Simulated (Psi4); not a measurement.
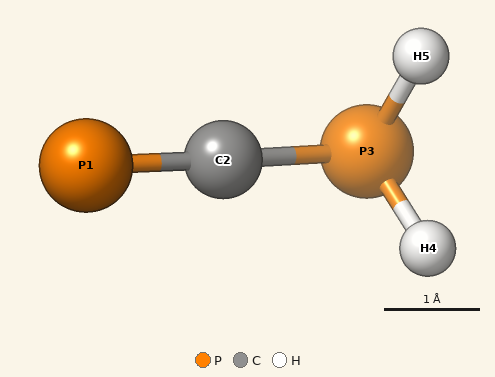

The structure as given in the input (ball-and-stick view, seen at a tilt; atoms are numbered from 1 in the order of the input). Bond lengths as drawn: C–P 1.56 to 1.75 Å and H–P 1.40 Å.

**CH$_{2}$P$_{2}$: polarizability calculation**

The run: polarizability calculation of CH$_{2}$P$_{2}$. Method and program: BP86/cc-pVDZ, RKS (Psi4 1.11).

The geometry comes from this level: GFN2-xTB.

The input (job.dat):
```
memory 1600 MB

molecule mol {
  0 1
  P     -0.34821983    -2.88402442     3.50633013
  C     -0.33901687    -0.87547232     1.34455903
  P     -0.65231456     1.58364718    -0.84168402
  H     -0.59310944     0.04754551    -2.99693556
  H      1.93267960     2.12830405    -1.01226959
  units au
  symmetry c1
}

set basis cc-pVDZ
set puream true
set scf_type pk
set dft_radial_points 99
set dft_spherical_points 590

energy_value, wavefunction = properties('bp86', properties=['dipole_polarizabilities'], return_wfn=True)
```

Launched with:
```bash
psi4 -n 1 job.dat job.out
```

Output:
```
Psi4 1.11 release

   => Loading Basis Set <=

    Name: CC-PVDZ
    Role: ORBITAL
    Keyword: BASIS

         ---------------------------------------------------------
                                   SCF
                              RKS Reference
                        1 Threads,   1525 MiB Core
         ---------------------------------------------------------

  ==> Geometry <==

    Molecular point group: c1
    Full point group: C1

    Geometry (in Bohr), charge = 0, multiplicity = 1:

       Center              X                  Y                   Z               Mass
    ------------   -----------------  -----------------  -----------------  -----------------
         P            0.095527611888    -2.244367534576     2.260618024878    30.973761998420
         C            0.104730571888    -0.235815434576     0.098846924878    12.000000000000
         P           -0.208567118112     2.223304065424    -2.087396125122    30.973761998420
         H           -0.149361998112     0.687202395424    -4.242647665122     1.007825032230
         H            2.376427041888     2.767960935424    -2.257981695122     1.007825032230

  Running in c1 symmetry.

  Rotational constants: A =      4.41362  B =      0.09484  C =      0.09468 [cm^-1]
  Rotational constants: A = 132317.10088  B =   2843.32683  C =   2838.29453 [MHz]
  Nuclear repulsion =  112.277776279113468

  Charge       = 0
  Multiplicity = 1
  Electrons    = 38
  Nalpha       = 19
  Nbeta        = 19

  ==> Algorithm <==

  SCF Algorithm Type is PK.
  DIIS enabled.
  MOM disabled.
  Fractional occupation disabled.
  Guess Type is SAD.
  Energy threshold   = 1.00e-06
  Density threshold  = 1.00e-06
  Integral threshold = 1.00e-12

  ==> Primary Basis <==

  Basis Set: CC-PVDZ
    Blend: CC-PVDZ
    Number of shells: 28
    Number of basis functions: 60
    Number of Cartesian functions: 63
    Spherical Harmonics?: true
    Max angular momentum: 2

  ==> DFT Potential <==

   => LibXC <=

    Version 7.1.2

   => Composite Functional: BP86 <=

    BP86 GGA Exchange-Correlation Functional

    Deriv               =              1
    GGA                 =           TRUE
    Meta                =          FALSE

    Exchange Hybrid     =          FALSE
    MP2 Hybrid          =          FALSE

   => Exchange Functionals <=

    1.0000     XC_GGA_X_B88

   => Correlation Functionals <=

    1.0000     XC_GGA_C_P86

   => LibXC Density Thresholds  <==

    XC_GGA_C_P86:  1.00E-15
    XC_GGA_X_B88:  1.00E-15

   => Molecular Quadrature <=

    Radial Scheme          =       TREUTLER
    Pruning Scheme         =           NONE
    Nuclear Scheme         =       TREUTLER

    Blocking Scheme        =         OCTREE
    BS radius alpha        =              1
    Pruning alpha          =              1
    Radial Points          =             99
    Spherical Points       =            590
    Total Points           =         273834
    Total Blocks           =           2078
    Max Points             =            256
    Max Functions          =             60
    Weights Tolerance      =       1.00E-15

  ==> Integral Setup <==

  Using in-core PK algorithm.
   Calculation information:
      Number of atoms:                   5
      Number of AO shells:              28
      Number of primitives:            132
      Number of atomic orbitals:        63
      Number of basis functions:        60

      Integral cutoff                 1.00e-12
      Number of threads:                 1

  Performing in-core PK
  Using 3350730 doubles for integral storage.
  We computed 82119 shell quartets total.
  Whereas there are 82621 unique shell quartets.

  ==> DiskJK: Disk-Based J/K Matrices <==

    J tasked:                  Yes
    K tasked:                   No
    wK tasked:                  No
    Memory [MiB]:              681
    Schwarz Cutoff:          1E-12

  Cached 100.0% of DFT collocation blocks in 0.452 [GiB].

  Minimum eigenvalue in the overlap matrix is 4.8896143644E-03.
  Reciprocal condition number of the overlap matrix is 1.1998181737E-03.
    Using symmetric orthogonalization.

  ==> Pre-Iterations <==

  SCF Guess: Superposition of Atomic Densities via on-the-fly atomic UHF (no occupation information).

   -------------------------
    Irrep   Nso     Nmo
   -------------------------
     A         60      60
   -------------------------
    Total      60      60
   -------------------------

  ==> Iterations <==

                        Total Energy        Delta E     RMS |[F,P]|

   @RKS iter SAD:  -721.76026799978854   -7.21760e+02   0.00000e+00
   @RKS iter   1:  -721.60629766893942    1.53970e-01   1.40766e-02 DIIS/ADIIS
   @RKS iter   2:  -719.62472164047313    1.98158e+00   2.66382e-02 DIIS/ADIIS
   @RKS iter   3:  -722.00491759357715   -2.38020e+00   2.45440e-03 DIIS/ADIIS
   @RKS iter   4:  -722.00937298413578   -4.45539e-03   2.19414e-03 DIIS/ADIIS
   @RKS iter   5:  -722.02171744104555   -1.23445e-02   7.83405e-04 DIIS/ADIIS
   @RKS iter   6:  -722.02359382488828   -1.87638e-03   8.57334e-05 DIIS
   @RKS iter   7:  -722.02361361892645   -1.97940e-05   3.25710e-05 DIIS
   @RKS iter   8:  -722.02361565640547   -2.03748e-06   8.51368e-06 DIIS
   @RKS iter   9:  -722.02361581800881   -1.61603e-07   3.26819e-06 DIIS
   @RKS iter  10:  -722.02361584387018   -2.58614e-08   9.91376e-07 DIIS
  Energy and wave function converged.

  ==> Post-Iterations <==

   Electrons on quadrature grid:
      Ntotal   =   37.9999999562 ; deviation = -4.380e-08

    Orbital Energies [Eh]
    ---------------------

    Doubly Occupied:

       1A    -76.398808     2A    -76.372047     3A     -9.945846
       4A     -6.343489     5A     -6.317832     6A     -4.561747
       7A     -4.560773     8A     -4.556468     9A     -4.535787
      10A     -4.534371    11A     -4.532627    12A     -0.678753
      13A     -0.595939    14A     -0.428693    15A     -0.375988
      16A     -0.320013    17A     -0.289278    18A     -0.250050
      19A     -0.225508

    Virtual:

      20A     -0.091558    21A     -0.078932    22A      0.002803
      23A      0.013231    24A      0.041812    25A      0.106790
      26A      0.265625    27A      0.272143    28A      0.340350
      29A      0.344549    30A      0.348129    31A      0.358086
      32A      0.367295    33A      0.410380    34A      0.426633
      35A      0.431193    36A      0.433162    37A      0.479472
      38A      0.493407    39A      0.500971    40A      0.502635
      41A      0.511268    42A      0.622819    43A      0.682030
      44A      0.701516    45A      0.799599    46A      0.847099
      47A      0.907419    48A      0.969884    49A      1.088041
      50A      1.131483    51A      1.140857    52A      1.262258
      53A      1.301506    54A      1.364220    55A      1.516484
      56A      1.539744    57A      1.611514    58A      1.949988
      59A      1.982663    60A      2.094800

    Final Occupation by Irrep:
              A
    DOCC [    19 ]
    NA   [    19 ]
    NB   [    19 ]

  @RKS Final Energy:  -722.02361584387018

   => Energetics <=

    Nuclear Repulsion Energy =            112.2777762791134677
    One-Electron Energy =               -1219.5141875604558663
    Two-Electron Energy =                 437.8691435585643603
    DFT Exchange-Correlation Energy =     -52.6563481210920941
    Empirical Dispersion Energy =           0.0000000000000000
    VV10 Nonlocal Energy =                  0.0000000000000000
    Total Energy =                       -722.0236158438701750

Computation Completed

Properties will be evaluated at   0.000000,   0.000000,   0.000000 [a0]

Properties computed using the BP86 density matrix

 Multipole Moments:

 ------------------------------------------------------------------------------------
     Multipole            Electronic (a.u.)      Nuclear  (a.u.)        Total (a.u.)
 ------------------------------------------------------------------------------------

 L = 1.  Multiply by 2.5417464519 to convert [e a0] to [Debye]
 Dipole X            :         -0.9818168            1.1598559            0.1780391
 Dipole Y            :         -1.5836037            1.7243187            0.1407149
 Dipole Z            :          2.9374210           -3.3092193           -0.3717983
 Magnitude           :                                                    0.4355830

 ------------------------------------------------------------------------------------

         ---------------------------------------------------------
                       CPSCF Linear Response Solver
         ---------------------------------------------------------

   ==> Requested Responses <==

    Dipole polarizabilities

   ==> Coupled-Perturbed RKS Solver <==

    Maxiter             =         100
    Convergence         =   1.000E-06
    Number of equations =           3
   -----------------------------------------------------
     Iter   Residual RMS      Max RMS  Remain  Time [s]
   -----------------------------------------------------
    Guess      4.041e+00    4.559e+00       3         1
        1      1.545e+00    2.001e+00       3         2
        2      4.647e-01    6.381e-01       3         4
        3      1.401e-01    1.892e-01       3         5
        4      3.661e-02    4.831e-02       3         6
        5      1.055e-02    1.191e-02       3         7
        6      1.874e-03    2.131e-03       3         9
        7      4.590e-04    5.385e-04       3        10
        8      1.028e-04    1.118e-04       3        11
        9      1.757e-05    1.930e-05       3        13
       10      4.568e-06    4.846e-06       3        14
       11      9.342e-07    1.140e-06       2        15
       12      3.168e-07    1.730e-07       0        16
   -----------------------------------------------------

    Solver has converged.

   ==> Response Properties <==

    => Dipole polarizabilities <=

              X          Y          Z
    ----- ---------- ---------- ----------
      X     35.53771    1.29804    0.12605
      Y      1.29805   61.51872  -28.05326
      Z      0.12605  -28.05326   66.37973

	total time  =         24 seconds =       0.40 minutes

    Psi4 run time: 0:00:23.88
```

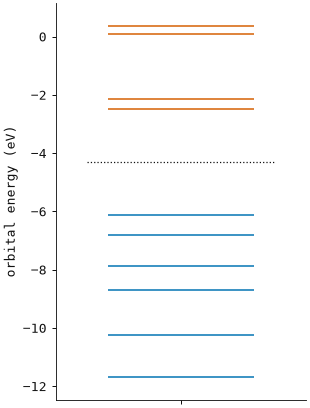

Orbital energies near the frontier; the dotted line parts filled from empty levels, and levels within 0.02 eV of each other stand side by side. Highest filled −6.14 eV, lowest empty −2.49 eV, 3.65 eV apart.

Key numbers:

- outcome: converged
- total energy: −722.023616 hartree
- basis functions: 60
- HOMO: −6.14 eV
- LUMO: −2.49 eV
- dipole moment: 1.11 D
- hardware: 1 thread of Intel Xeon (Sapphire Rapids), 16 GiB of memory available, shared host
- wall time: 25 s
- peak memory: 0.79 GiB
